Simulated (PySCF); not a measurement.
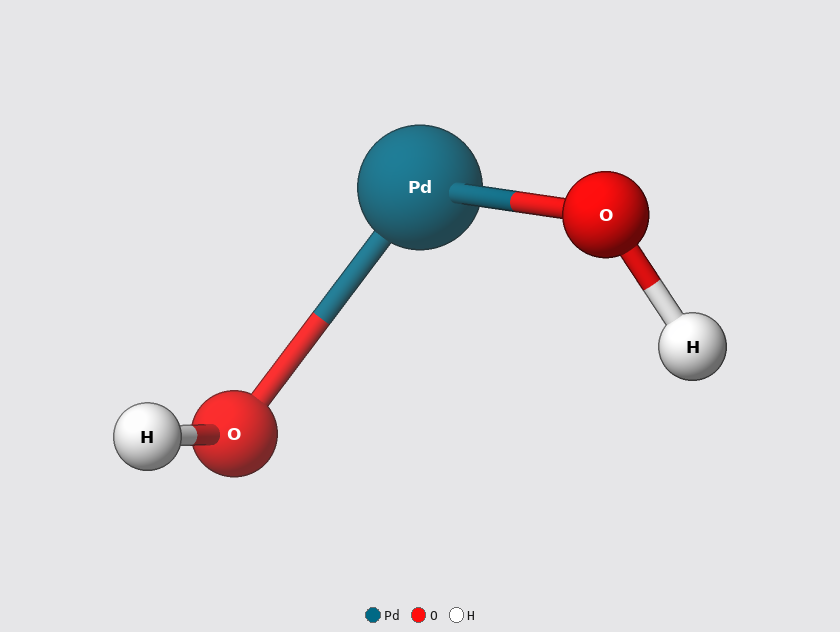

The species is neutral and a spin singlet. Computed geometry: PBE0/def2-TZVP with core potentials optimisation. Properties computed with RKS-based PBE0, Pd def2-TZVP with ECP28, O def2-TZVP, H def2-TZVP; scalar-relativistic core potentials; density fitting (PySCF 2.14.0).

Predict the main results.

The species is H₂O₂Pd.
- dipole moment: 1.14 D
- HOMO energy (Kohn–Sham orbital): −7.10 eV
- LUMO energy (Kohn–Sham orbital): −3.47 eV
- HOMO–LUMO gap: 3.62 eV
- mean static polarisability: 40.8 bohr³
- ideal-gas entropy at 298 K (rigid rotor, harmonic): 294.5 J/(mol K)
- harmonic zero-point energy: 69.0 kJ/mol

The search tried a few shapes and spins; others may lie lower.

Timing: the PySCF run behind this (5 atoms in its input) took 33 s (wall time) on 4 threads (processor not recorded).
